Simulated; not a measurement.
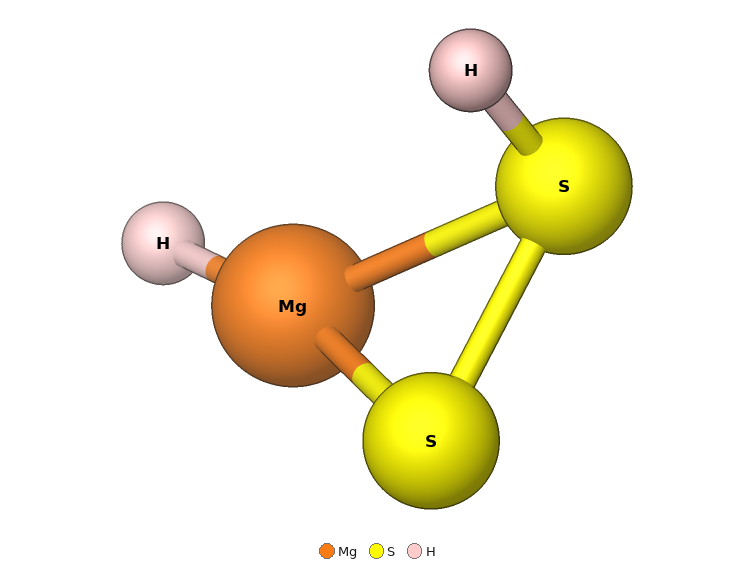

The geometry was computed by an optimisation with PBE0-D4/def2-TZVP. No frequency run is at hand to confirm it as a minimum. Level of theory: RKS PBE0-D4/def2-TZVPP.

Predict the main results.

The species is H2MgS2.
- HOMO energy (Kohn–Sham orbital): −6.95 eV
- LUMO energy (Kohn–Sham orbital): −1.22 eV
- HOMO–LUMO gap: 5.73 eV

The PBE0-D4/def2-TZVPP run behind this (5 atoms in its input) took 1.9 s on 2 threads of Arm Neoverse V2. The host was shared with other jobs. The program was a development build.
